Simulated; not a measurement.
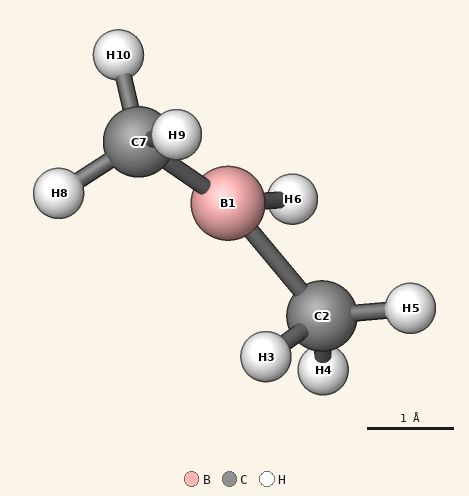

*The input geometry (ball-and-stick view, seen at a tilt; atoms are numbered from 1 in the order of the input).*

Bond lengths as drawn: B–C 1.60 to 1.80 Å, B–H 1.39 Å and C–H 1.11 Å.

# Geometry relaxation, with input and output: C2H7B (part 1 of 2)

The run: geometry relaxation of C2H7B. Method and program: RHF/6-31G*.

The input holds or restrains some coordinates. It belongs to a series of runs on one base structure; here: pulled along the bonds that form and break, towards end B. Figures and captions count atoms from 1; the log counts them from 0 in places.

## The input
```yaml
crystal:
  periodic: [false, false, false]
  atoms:
    - { symbol: B, position_ang: [0.0, 0.0, 0.0] }
    - { symbol: C, position_ang: [1.0599, 0.0, 1.4549] }
    - { symbol: H, position_ang: [0.0603, -0.3092, 1.8254] }
    - { symbol: H, position_ang: [1.8275, -0.7111, 1.8254] }
    - { symbol: H, position_ang: [1.2919, 1.0203, 1.8254] }
    - { symbol: H, position_ang: [1.3894, 0.0, -0.0408] }
    - { symbol: C, position_ang: [-1.3856, 0.0, -0.8] }
    - { symbol: H, position_ang: [-1.9458, -0.9305, -0.5708] }
    - { symbol: H, position_ang: [-1.9898, 0.8797, -0.4946] }
    - { symbol: H, position_ang: [-1.1839, 0.0508, -1.8903] }
basis:
  gaussian: { orbitals: "6-31G*" }
hamiltonian:
  xc: hf
relax:
  f_tol: 0.15
  max_steps: 25
  restrain:
    - { distance: [1, 5], at: 1.11, k: 30.0 }
    - { distance: [0, 1], at: 2.8, k: 30.0 }
    - { distance: [0, 5], at: 2.39, k: 30.0 }
```

Hardware: 1 thread of Intel Xeon (Granite Rapids), 192 GiB of memory available, shared host.

Run as:
```bash
dft run input.yaml --threads 1 --pin off --max-ram 2048MiB --backend cpu --events-out ev --progress --plain --runs-dir out
```

## Output
```
The last accepted step is kept in [file] (removed where the run ends without a failure and the disk answers)
Engine: dft, x86_64-unknown-linux-gnu
Functional definition: HF
  exchange = exact_x
  correlation = 0
731 factors; integrals over basis functions are off by at most 7.5e-4 eV
mean field evaluation 1: about -2834.5794 eV, gradient 2.6e1 eV
mean field evaluation 2: about -2834.5772 eV, gradient 2.6e1 eV
mean field evaluation 4: about -2836.8784 eV, gradient 3.2e0 eV
mean field evaluation 8: about -2836.9819 eV, gradient 2.3e-1 eV
mean field -2836.98363081 eV, -104.2572254559 hartree, gradient 2.6e-5 eV, S^2 0.000000; 0 other end points of the search recorded, 0 dependent functions left out
the calculation of the forces begins
reference -2836.98363081 eV, -104.2572254559 hartree; 12, 12 occupied and 47, 47 virtual orbitals, 731 factors
relax step   1: F+E_penalty+E_count = -2836.98363081 eV  Δ(F+E_penalty+E_count) = +0.000e0 eV  max|allowed force component| = 7.825e0 eV/Å  E_restraint = 32.66476053 eV  max|allowed force component, restraints' pulls added| = 3.983e1 eV/Å  Δτ_max = 0.0000 Å  (41 SCF iters, accepted)
  distance C 1 - H 5 = 1.5316 Å
  distance B 0 - C 1 = 1.8000 Å
  distance B 0 - H 5 = 1.3900 Å
these checks for a lower state are left out or cut short: starts, cluster_reference, orbital_swaps, neighbouring_geometries, increment
731 factors; integrals over basis functions are off by at most 6.2e-4 eV
mean field evaluation 16: about -2834.6099 eV, gradient 1.6e-2 eV
mean field -2834.60606474 eV, -104.1698515142 hartree, gradient 6.0e-5 eV, S^2 0.000000; 0 other end points of the search recorded, 0 dependent functions left out
[... from here on the field's lines of each further geometry are left out, up to the last ...]
relax step   2: F+E_penalty+E_count = -2834.60606474 eV  Δ(F+E_penalty+E_count) = +2.378e0 eV  max|allowed force component| = 1.215e1 eV/Å  E_restraint = 18.55288635 eV  max|allowed force component, restraints' pulls added| = 2.290e1 eV/Å  Δτ_max = 0.1975 Å  (39 SCF iters, accepted)
relax step   3: F+E_penalty+E_count = -2834.38439255 eV  Δ(F+E_penalty+E_count) = +2.217e-1 eV  max|allowed force component| = 8.601e0 eV/Å  E_restraint = 7.68109680 eV  max|allowed force component, restraints' pulls added| = 1.832e1 eV/Å  Δτ_max = 0.1947 Å  (45 SCF iters, accepted)
relax step   4: F+E_penalty+E_count = -2835.44152175 eV  Δ(F+E_penalty+E_count) = -1.057e0 eV  max|allowed force component| = 1.254e1 eV/Å  E_restraint = 1.33161041 eV  max|allowed force component, restraints' pulls added| = 1.148e1 eV/Å  Δτ_max = 0.1972 Å  (30 SCF iters, accepted)
relax step   5: F+E_penalty+E_count = -2837.40446017 eV  Δ(F+E_penalty+E_count) = -1.963e0 eV  max|allowed force component| = 2.493e0 eV/Å  E_restraint = 0.31082867 eV  max|allowed force component, restraints' pulls added| = 4.922e0 eV/Å  Δτ_max = 0.1951 Å  (29 SCF iters, accepted)
relax step   6: F+E_penalty+E_count = -2838.32452949 eV  Δ(F+E_penalty+E_count) = -9.201e-1 eV  max|allowed force component| = 3.238e0 eV/Å  E_restraint = 0.10651014 eV  max|allowed force component, restraints' pulls added| = 6.043e0 eV/Å  Δτ_max = 0.1941 Å  (29 SCF iters, accepted)
relax step   7: F+E_penalty+E_count = -2839.08114690 eV  Δ(F+E_penalty+E_count) = -7.566e-1 eV  max|allowed force component| = 1.348e0 eV/Å  E_restraint = 0.10236942 eV  max|allowed force component, restraints' pulls added| = 2.378e0 eV/Å  Δτ_max = 0.1939 Å  (29 SCF iters, accepted)
relax step   8: F+E_penalty+E_count = -2839.50836029 eV  Δ(F+E_penalty+E_count) = -4.272e-1 eV  max|allowed force component| = 2.006e0 eV/Å  E_restraint = 0.08811142 eV  max|allowed force component, restraints' pulls added| = 3.675e0 eV/Å  Δτ_max = 0.1920 Å  (29 SCF iters, accepted)
relax step   9: F+E_penalty+E_count = -2839.78381853 eV  Δ(F+E_penalty+E_count) = -2.755e-1 eV  max|allowed force component| = 1.187e0 eV/Å  E_restraint = 0.02677394 eV  max|allowed force component, restraints' pulls added| = 1.241e0 eV/Å  Δτ_max = 0.1999 Å  (28 SCF iters, accepted)
relax step  10: F+E_penalty+E_count = -2839.86256906 eV  Δ(F+E_penalty+E_count) = -7.875e-2 eV  max|allowed force component| = 9.428e-1 eV/Å  E_restraint = 0.02716213 eV  max|allowed force component, restraints' pulls added| = 7.427e-1 eV/Å  Δτ_max = 0.2000 Å  (27 SCF iters, accepted)
relax step  11: F+E_penalty+E_count = -2839.94019468 eV  Δ(F+E_penalty+E_count) = -7.763e-2 eV  max|allowed force component| = 8.442e-1 eV/Å  E_restraint = 0.06170449 eV  max|allowed force component, restraints' pulls added| = 1.089e0 eV/Å  Δτ_max = 0.1968 Å  (27 SCF iters, accepted)
relax step  12: F+E_penalty+E_count = -2839.96851331 eV  Δ(F+E_penalty+E_count) = -2.832e-2 eV  max|allowed force component| = 8.182e-1 eV/Å  E_restraint = 0.01656921 eV  max|allowed force component, restraints' pulls added| = 1.739e-1 eV/Å  Δτ_max = 0.1996 Å  (27 SCF iters, accepted)
relax step  13: F+E_penalty+E_count = -2839.98116994 eV  Δ(F+E_penalty+E_count) = -1.266e-2 eV  max|allowed force component| = 7.580e-1 eV/Å  E_restraint = 0.01408626 eV  max|allowed force component, restraints' pulls added| = 1.091e-1 eV/Å  Δτ_max = 0.1106 Å  (23 SCF iters, accepted)
relax step  14: F+E_penalty+E_count = -2839.99844030 eV  Δ(F+E_penalty+E_count) = -1.727e-2 eV  max|allowed force component| = 6.300e-1 eV/Å  E_restraint = 0.01524093 eV  max|allowed force component, restraints' pulls added| = 3.064e-1 eV/Å  Δτ_max = 0.1950 Å  (26 SCF iters, accepted)
relax step  15: F+E_penalty+E_count = -2840.00413264 eV  Δ(F+E_penalty+E_count) = -5.692e-3 eV  max|allowed force component| = 5.941e-1 eV/Å  E_restraint = 0.01226707 eV  max|allowed force component, restraints' pulls added| = 3.796e-1 eV/Å  Δτ_max = 0.1471 Å  (23 SCF iters, accepted)
the calculation of the forces begins
reference -2840.01223558 eV, -104.3685246283 hartree; 12, 12 occupied and 47, 47 virtual orbitals, 731 factors
relax step  16: F+E_penalty+E_count = -2840.01223558 eV  Δ(F+E_penalty+E_count) = -8.103e-3 eV  max|allowed force component| = 6.061e-1 eV/Å  E_restraint = 0.00989620 eV  max|allowed force component, restraints' pulls added| = 8.912e-2 eV/Å  Δτ_max = 0.0978 Å  (21 SCF iters, accepted)
  distance C 1 - H 5 = 1.0939 Å
  distance B 0 - C 1 = 2.8193 Å
  distance B 0 - H 5 = 2.3956 Å
```

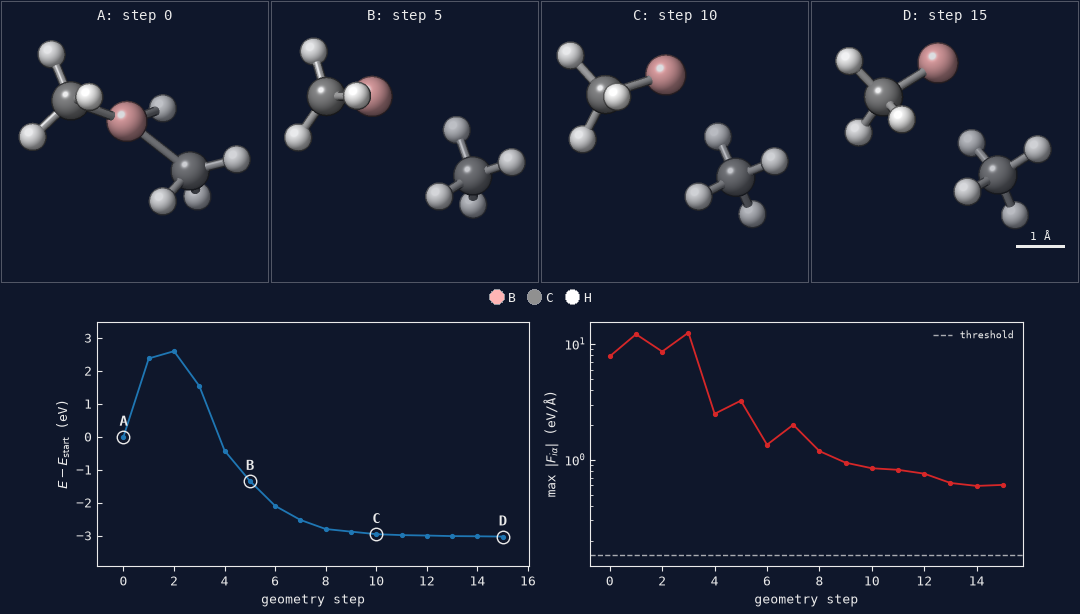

*Frames of the restrained relaxation (ball-and-stick view, seen at a tilt) above the curves, on which the letters mark them (the first geometry is step 0 here and step 1 in the log).*

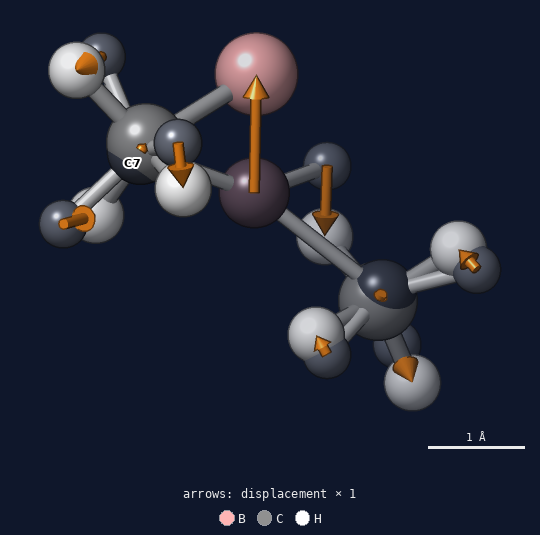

*Start (faint) and end (solid) with the displacements as orange arrows, at true length (ball-and-stick view, seen at a tilt). The two geometries are laid on each other by the best rigid fit.*

The atom that moves furthest after the best rigid fit is B1 (1.25 Å). By element the largest moves are B 1.25 Å, H 0.77 Å, C 0.13 Å. Among the contacts that change: B1–C2 1.800 → 2.819 Å, B1–H6 1.390 → 2.396 Å, C2–H6 1.532 → 1.094 Å, C2–H3 1.110 → 1.083 Å. New bonds form: C2–H6 (1.53 → 1.09 Å). Bonds break: B1–C2 (1.80 → 2.82 Å). Among the angles that change: B1–C7–H8 109.5° → 113.1°. The energy falls by 3.029 eV in 15 geometry steps. Largest force component: 7.8 eV/Å at the start, 0.61 eV/Å at the end. (Atoms are counted from 1 in the order of the input.)

```
731 factors; integrals over basis functions are off by at most 4.0e-4 eV
mean field -2840.01223558 eV, -104.3685246283 hartree, gradient 4.0e-5 eV, S^2 0.000000; 1 other end points of the search recorded, 0 dependent functions left out
the calculation of the forces begins
reference -2840.01223558 eV, -104.3685246283 hartree; 12, 12 occupied and 47, 47 virtual orbitals, 731 factors
Total energy: -2840.01223558 eV, -104.3685246283 hartree
Atom 0 at     0.047854     0.733463    -1.009275 Å, force    -0.368622     0.206052    -0.606122 eV/Å
Atom 1 at     1.100233    -0.073010     1.478758 Å, force     0.328037    -0.323255     0.057393 eV/Å
Atom 2 at     0.039771    -0.255300     1.599577 Å, force    -0.004950    -0.002952     0.037141 eV/Å
Atom 3 at     1.632207    -0.564184     2.286748 Å, force     0.001397    -0.006009     0.004183 eV/Å
Atom 4 at     1.300196     0.989674     1.506992 Å, force     0.012286     0.002497    -0.000277 eV/Å
Atom 5 at     1.445644    -0.469683     0.519568 Å, force    -0.035699     0.085651     0.522016 eV/Å
Atom 6 at    -1.348192     0.028951    -0.832399 Å, force     0.089125     0.047691     0.005377 eV/Å
Atom 7 at    -1.265736    -1.019311    -0.552853 Å, force     0.011406    -0.008476    -0.010378 eV/Å
Atom 8 at    -1.948593     0.540384    -0.080357 Å, force    -0.006732    -0.000444     0.014041 eV/Å
Atom 9 at    -1.879485     0.089016    -1.782158 Å, force    -0.026248    -0.000754    -0.023375 eV/Å
Dipole moment:    -0.374881    -0.232652     0.127233 e Å
```

## Trajectory as extended XYZ (Å, eV, eV/Å), 16 frames, from step=1 to step=16
```
10
Properties=species:S:1:pos:R:3:forces:R:3 step=1 energy=-2836.98363
B     0.0000    0.0000    0.0000    7.8246   0.1175  -0.8238
C     1.0599    0.0000    1.4549   -5.5002   0.6559   4.0734
H     0.0603   -0.3092    1.8254    1.4472   0.0385   2.7264
H     1.8275   -0.7111    1.8254   -0.5828   0.3420  -1.7836
H     1.2919    1.0203    1.8254   -0.5058  -0.8362  -0.3355
H     1.3894    0.0000   -0.0408   -3.0689  -0.4972  -4.9270
C    -1.3856    0.0000   -0.8000    0.3481   0.2887   0.5860
H    -1.9458   -0.9305   -0.5708    0.2389   0.7555  -0.1750
H    -1.9898    0.8797   -0.4946    0.1349  -0.7754  -0.2971
H    -1.1839    0.0508   -1.8903   -0.3360  -0.0893   0.9561
10
Properties=species:S:1:pos:R:3:forces:R:3 step=2 energy=-2834.60606
B    -0.1584    0.0009   -0.1179   12.1477  -0.3394   2.2313
C     1.1104    0.0044    1.5056   -5.5570   0.6924   1.6667
H     0.0826   -0.3070    1.8497    1.7672   0.2146   1.4413
H     1.8363   -0.7168    1.8164    0.3314  -0.3763  -0.8682
H     1.2933    1.0218    1.8289   -0.0193  -0.2213   0.0530
H     1.5098   -0.0050    0.0267   -4.2516  -0.3050  -2.9487
C    -1.4193    0.0019   -0.8176   -2.8571   0.3845  -1.2935
H    -1.9481   -0.9274   -0.5725   -0.2074   0.4038  -0.2085
H    -1.9938    0.8770   -0.4970   -0.5010  -0.3770  -0.3343
H    -1.1888    0.0503   -1.8877   -0.8529  -0.0762   0.2609
```

The run behind this (10 atoms in its input) took 9.3 s of wall time on one thread of Intel Xeon 6975P-C (Granite Rapids). The machine was shared, and the program was a development build.
